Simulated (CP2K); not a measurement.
**C2H9AlSn (SMILES [CH3][SnH]([CH3])[AlH2]): a chain of runs**

Aim: a geometry optimisation (PM3), then vibrational wavenumbers of C2H9AlSn. 

The calculation is run with CP2K 2026.2.

4 further runs of the same task are left out: 1 that didn't finish, 3 set aside as unsound or not needed.

### 1 The molecule

The species is C2H9AlSn (13 atoms), meant as a singlet with charge 0. SMILES: `[CH3][SnH]([CH3])[AlH2]`. The shape comes from a force field and isn't a relaxed structure. The run starts from this shape.

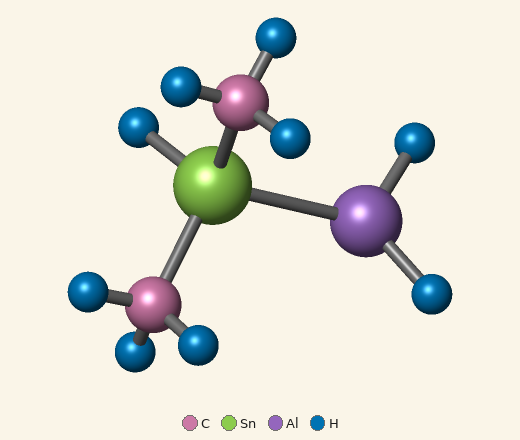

The structure, seen from a chosen angle (carbon pink, tin green, aluminium purple, hydrogen blue).

### 2 A structure relaxation at PM3 (run 1)

molecule.inp reads:

```
&GLOBAL
  PROJECT molecule
  RUN_TYPE GEO_OPT
  PRINT_LEVEL LOW
&END GLOBAL

&FORCE_EVAL
  METHOD QS
  &DFT
    # Quickstep
    &QS
      METHOD PM3
      EPS_DEFAULT 1.0E-10
      &SE
        &COULOMB
          CUTOFF [angstrom] 50
          RC_RANGE [angstrom] 0
        &END COULOMB
        &EXCHANGE
          CUTOFF [angstrom] 50
          RC_RANGE [angstrom] 0
        &END EXCHANGE
      &END SE
    &END QS
    &POISSON
      PERIODIC NONE
      POISSON_SOLVER ANALYTIC
    &END POISSON
    &SCF
      SCF_GUESS ATOMIC
      EPS_SCF 1.0E-07
      MAX_SCF 150
      ADDED_MOS 8
      &DIAGONALIZATION
        ALGORITHM STANDARD
      &END DIAGONALIZATION
      &MIXING
        METHOD DIRECT_P_MIXING
        ALPHA 0.4
      &END MIXING
    &END SCF
    &PRINT
      &MOMENTS
        PERIODIC F
        REFERENCE COM
        MAX_MOMENT 1
      &END MOMENTS
      &MULLIKEN OFF
      &END MULLIKEN
      &HIRSHFELD OFF
      &END HIRSHFELD
    &END PRINT
  &END DFT
  # atoms, cell and kinds
  &SUBSYS
    # box in angstrom
    &CELL
      ABC 20.6 20.8 21.1
      PERIODIC NONE
    &END CELL
    &COORD
      C     -1.113200     1.388300    -0.898500
      Sn    -0.264900    -0.448900    -0.413500
      C      1.838000    -0.237400    -0.467900
      Al    -0.939400    -1.138400     2.013500
      H     -2.263900     1.324300    -0.902200
      H     -0.843000     2.215800    -0.176100
      H     -0.813500     1.740800    -1.923200
      H     -0.718900    -1.645400    -1.575800
      H      2.196300     0.082100    -1.429100
      H      2.342900    -1.207100    -0.166600
      H      2.169400     0.534600     0.300100
      H     -0.636500    -2.624400     2.505400
      H     -0.932900    -0.019100     3.148600
    &END COORD
    &TOPOLOGY
      &CENTER_COORDINATES
      &END CENTER_COORDINATES
    &END TOPOLOGY
  &END SUBSYS
&END FORCE_EVAL

# ionic moves
&MOTION
  &GEO_OPT
    OPTIMIZER BFGS
    MAX_ITER 100
    MAX_FORCE 1.0E-04
    RMS_FORCE 6.7E-05
  &END GEO_OPT
  # extra output
  &PRINT
    &TRAJECTORY
      &EACH
        GEO_OPT 1
      &END EACH
    &END TRAJECTORY
    &FORCES ON
      &EACH
        GEO_OPT 1
      &END EACH
    &END FORCES
    &RESTART OFF
    &END RESTART
    &RESTART_HISTORY OFF
    &END RESTART_HISTORY
  &END PRINT
&END MOTION
```

Launch:

```sh
$ OMP_NUM_THREADS=1 cp2k.psmp -i molecule.inp -o molecule.out
```

The log of the run:

```text
CP2K| version string:                                       CP2K version 2026.2
[...]
 GLOBAL| Method name                                                        CP2K
[...]
 GLOBAL| Run type                                                        GEO_OPT
[...]
                             - Atoms:                                         13
[...]
                             - Spherical basis functions:                     25
[...]
 Number of electrons:                                                         24
[...]
     1 P_Mix/Diag. 0.40E+00    0.0     0.84989050       -12.8072165171 -1.28E+01
[...]
  *** SCF run converged in    35 steps ***
[...]
 ENERGY| Total FORCE_EVAL ( QS ) energy [hartree]            -18.499157444260725
[...]
 OPT| Step number                                                              0
[...]
 OPT| Total energy [hartree]                                      -18.4991574443
[...]
 OPT| Step number                                                             64
[...]
 OPT| Total energy [hartree]                                      -18.5200126472
[...]
 OPT| Step number                                                             65
[...]
 OPT| Total energy [hartree]                                      -18.5200127950
[...]
 ***                    GEOMETRY OPTIMIZATION COMPLETED                      ***
[...]
     8 DIIS/Diag.  0.49E-07    0.0     0.00000010       -18.5200127950 -1.35E-12
  *** SCF run converged in     8 steps ***
  Core-core repulsion energy [eV]:                           1202.83764217409794
  Core Hamiltonian energy [eV]:                              -711.43705982994550
  Two-electron integral energy [eV]:                        -1990.71151907178773
  Electronic energy [eV]:                                   -1706.79281936583925
  Total energy [eV]:                                         -503.95517719174137
  Atomic reference energy [eV]:                               507.60535524423670
  Heat of formation [kcal/mol]:                                84.17511224369613
[...]
 SE_DIPOLE| Moment [Debye]          0.03201735      -0.01633851      -0.76491200
 SE_DIPOLE| Derivative [a.u.]       0.00000000       0.00000000       0.00000000
 ENERGY| Total FORCE_EVAL ( QS ) energy [hartree]            -18.520012794950841
[...]
```

It took 3.9 s on 1 thread of Intel Xeon 6975P-C (Granite Rapids), shared host; peak memory 0.19 GiB.

Steps, from the record of the run:

| step | energy from the first frame kept (eV) | largest force (eV/Å) |
| --- | --- | --- |
| 1 | 0.0000 | 0.9592 |
| 4 | -0.0695 | 0.1536 |
| 7 | -0.0928 | 0.1057 |
| 10 | -0.1104 | 0.1072 |
| 13 | -0.1205 | 0.1085 |
| 16 | -0.1244 | 0.0340 |
| 19 | -0.1253 | 0.0177 |
| 22 | -0.1261 | 0.0292 |
| 25 | -0.1275 | 0.0403 |
| 28 | -0.1316 | 0.0605 |
| 31 | -0.1339 | 0.0337 |
| 34 | -0.1372 | 0.0964 |
| 37 | -0.1423 | 0.0984 |
| 40 | -0.1457 | 0.0357 |
| 43 | -0.1482 | 0.0246 |
| 46 | -0.1499 | 0.0429 |
| 49 | -0.1510 | 0.0403 |
| 52 | -0.1514 | 0.0289 |
| 55 | -0.1516 | 0.0093 |
| 58 | -0.1518 | 0.0071 |
| 61 | -0.1519 | 0.0051 |
| 64 | -0.1519 | 0.0040 |
| 66 | -0.1519 | 0.0035 |

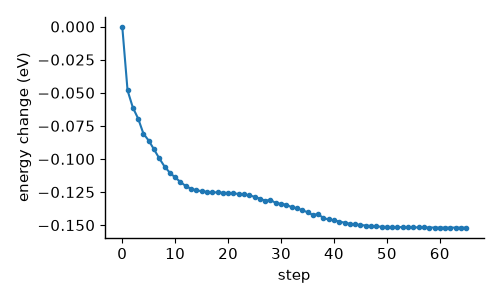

Energy along the run.

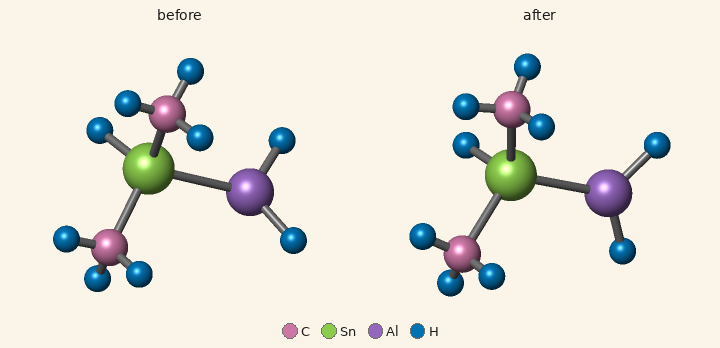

Before and after, at one scale.

After the run. Bond lengths: C1–Sn2 2.224 Å, Sn2–C3 2.224 Å, Sn2–Al4 2.540 Å, C1–H5 1.085 Å, C1–H6 1.085 Å, C1–H7 1.086 Å, Sn2–H8 1.708 Å, C3–H9 1.086 Å, C3–H10 1.085 Å, C3–H11 1.085 Å, Al4–H12 1.538 Å, Al4–H13 1.538 Å. Some angles: C1–Sn2–C3 104.6°, C1–Sn2–Al4 118.0°, C3–Sn2–Al4 117.7°, C1–Sn2–H8 106.5°, C3–Sn2–H8 106.5°, Al4–Sn2–H8 102.5°, Sn2–C1–H5 108.2°, Sn2–C1–H6 107.8°, Sn2–C1–H7 106.0°, Sn2–C3–H9 106.1°.

### 3 Vibrational wavenumbers at PM3 (run 2)

calc.py reads:

```python
import numpy as np
from ase import Atoms
from ase.calculators.cp2k import CP2K
from ase.vibrations import Vibrations
from ase.thermochemistry import IdealGasThermo

atoms = Atoms(['C', 'Sn', 'C', 'Al', 'H', 'H', 'H', 'H', 'H', 'H', 'H', 'H', 'H'],
              positions=[(9.233909, 12.186112, 9.077367),
                         (10.037546, 10.233049, 9.774455),
                         (12.204675, 10.311928, 9.281274),
                         (9.382584, 9.431758, 12.093833),
                         (8.151085, 12.119257, 9.059121),
                         (9.575446, 12.950693, 9.767427),
                         (9.640396, 12.340084, 8.082440),
                         (9.353139, 9.039339, 8.762968),
                         (12.266330, 10.625008, 8.243502),
                         (12.621911, 9.320470, 9.423506),
                         (12.666218, 11.038392, 9.942233),
                         (10.211973, 8.420973, 12.903529),
                         (8.061702, 9.804098, 12.787987)])
atoms.set_cell([20.6, 20.5, 20.8])
atoms.center()
template = """
&FORCE_EVAL
  METHOD QS
  &DFT
    &QS
      METHOD PM3
      EPS_DEFAULT 1.0E-10
      &SE
        &COULOMB
          CUTOFF [angstrom] 50
          RC_RANGE [angstrom] 0
        &END COULOMB
        &EXCHANGE
          CUTOFF [angstrom] 50
          RC_RANGE [angstrom] 0
        &END EXCHANGE
      &END SE
    &END QS
    &POISSON
      PERIODIC NONE
      POISSON_SOLVER ANALYTIC
    &END POISSON
    &SCF
      SCF_GUESS ATOMIC
      EPS_SCF 1.0E-08
      MAX_SCF 150
      ADDED_MOS 8
      &DIAGONALIZATION
        ALGORITHM STANDARD
      &END DIAGONALIZATION
      &MIXING
        METHOD DIRECT_P_MIXING
        ALPHA 0.4
      &END MIXING
    &END SCF
    &PRINT
      &MOMENTS
        PERIODIC F
        REFERENCE COM
        MAX_MOMENT 1
      &END MOMENTS
      &MULLIKEN OFF
      &END MULLIKEN
      &HIRSHFELD OFF
      &END HIRSHFELD
    &END PRINT
  &END DFT
  &SUBSYS
  &END SUBSYS
&END FORCE_EVAL
"""
calc = CP2K(command="cp2k.psmp -s", label="mol", inp=template, basis_set=None, basis_set_file=None, potential_file=None, pseudo_potential=None, xc=None, cutoff=None, max_scf=None, charge=None, uks=False,
            force_eval_method=None, print_level="LOW", poisson_solver=None, stress_tensor=False)
atoms.calc = calc
energy = atoms.get_potential_energy()
print(f"energy {energy:.6f} eV")
vib = Vibrations(atoms, delta=0.01)
vib.run()
vib.summary()
modes = vib.get_energies()[-33:]
thermo = IdealGasThermo(vib_energies=modes, potentialenergy=energy, atoms=atoms, geometry="nonlinear", symmetrynumber=1, spin=0, ignore_imag_modes=True)
thermo.get_gibbs_energy(temperature=500, pressure=101325.0)
```

Launch:

```sh
$ OMP_NUM_THREADS=1 python calc.py
```

The log of the run:

```text
energy -503.955177 eV
---------------------
  #    meV     cm^-1
---------------------
  0    0.6i      5.2i
  1    0.4i      3.2i
  2    0.0i      0.0i
  3    0.0       0.0
  4    0.0       0.1
  5    0.2       1.6
  6    6.1      49.2
  7    8.0      64.7
  8   11.2      90.1
  9   11.4      91.6
 10   11.9      95.6
 11   16.4     132.5
 12   36.0     290.2
 13   40.5     326.4
 14   44.5     359.0
 15   50.7     408.9
 16   55.0     443.4
 17   57.1     460.7
 18   61.8     498.1
 19   67.0     540.6
 20   93.6     755.0
 21   96.0     774.1
 22   96.6     778.9
 23   97.9     789.6
 24  146.9    1185.1
 25  151.5    1222.0
 26  169.4    1366.0
 27  169.4    1366.5
 28  169.6    1368.0
 29  169.6    1368.3
 30  236.2    1905.1
 31  239.9    1935.1
 32  276.3    2228.3
 33  393.5    3173.6
 34  393.5    3174.2
 35  394.1    3178.4
 36  394.1    3178.9
 37  398.6    3215.2
 38  398.8    3216.2
---------------------
Zero-point energy: 2.482 eV
Enthalpy components at T = 500.00 K:
===============================
Enthalpy components at T = 500.00 K:
===============================
E_pot               -503.955 eV
E_ZPE                  2.482 eV
Cv_trans (0->T)        0.065 eV
Cv_rot (0->T)          0.065 eV
Cv_vib (0->T)          0.480 eV
-------------------------------
U                   -500.865 eV
===============================
(C_v -> C_p)           0.043 eV
-------------------------------
H                   -500.822 eV
===============================

Entropy components at T = 500.00 K and P = 101325.0 Pa:
=================================================
{"":15s}{"S":13s}     {"T*S:13s}
S_trans (1 bar)    0.0019100 eV/K        0.955 eV
S_rot              0.0012658 eV/K        0.633 eV
S_elec             0.0000000 eV/K        0.000 eV
S_vib              0.0020742 eV/K        1.037 eV
S (1 bar -> P)    -0.0000011 eV/K       -0.001 eV
-------------------------------------------------
S                  0.0052489 eV/K        2.624 eV
=================================================

Free energy components at T = 500.00 K and P = 101325.0 Pa:
=======================
    H       -500.822 eV
 -T*S         -2.624 eV
-----------------------
    G       -503.446 eV
=======================
```

mol.out:

```text
CP2K| version string:                                       CP2K version 2026.2
 CP2K| Input file name                                                   mol.inp

 GLOBAL| Basis set file name                                           BASIS_SET
 GLOBAL| Potential file name                                           POTENTIAL
 GLOBAL| Coordinate file name                                      __STD_INPUT__
 GLOBAL| Method name                                                        CP2K
 GLOBAL| Project name                                                        mol
 GLOBAL| Run type                                                   ENERGY_FORCE
 GLOBAL| FFT library                                                       FFTW3
 GLOBAL| Diagonalization library                                       ScaLAPACK
 GLOBAL| Global print level                                                  LOW
 GLOBAL| Total number of message passing processes                             1
 GLOBAL| Number of threads for this process                                    1
 GLOBAL| CPU model name                                 Intel(R) Xeon(R) 6975P-C

 GENERATE|  Preliminary Number of Bonds generated:                             0
 GENERATE|  Achieved consistency in connectivity generation.

 *** WARNING in qs_kind_types.F:2264 :: Information provided in the input ***
[... 64 lines left out ...]
  Step     Update method      Time    Convergence         Total energy    Change
[... 52 lines left out ...]
 SE_DIPOLE| Dipole type                                             non-periodic
[... 17 lines left out ...]
  Step     Update method      Time    Convergence         Total energy    Change
[... 69 lines left out ...]
 SE_DIPOLE| Dipole type                                             non-periodic
[... 17 lines left out ...]
  Step     Update method      Time    Convergence         Total energy    Change
[... 66 lines left out ...]
 SE_DIPOLE| Dipole type                                             non-periodic
[... 17 lines left out ...]
  Step     Update method      Time    Convergence         Total energy    Change
[... 56 lines left out ...]
 SE_DIPOLE| Dipole type                                             non-periodic
[... 17 lines left out ...]
  Step     Update method      Time    Convergence         Total energy    Change
[... 37 lines left out ...]
    37 DIIS/Diag.  0.27E-07    0.0     0.00000004       -18.519958
```

Run time: 7.5 s. Hardware: 1 thread of Intel Xeon 6975P-C (Granite Rapids), shared host; peak memory 0.18 GiB.

### 4 Results

| quantity | value |
| --- | --- |
| run 1, PM3: total energy at the end | -18.52001 Eh |
| run 1, PM3: dipole moment | 0.77 D |
| run 1, PM3: heat of formation | 84.2 kcal/mol |
| run 2, PM3: lowest harmonic wavenumber | 49 cm⁻¹ |
| run 2, PM3: highest harmonic wavenumber | 3216 cm⁻¹ |
| run 2, PM3: zero-point energy | 239.5 kJ/mol |
| run 2, PM3: ideal-gas entropy at 500 K (symmetry number 1 as used) | 121.0 cal/(mol K) |

The optimisation (run 1, PM3) took 65 steps. All 33 modes (run 2, PM3) are real, so the shape is a minimum at this level.
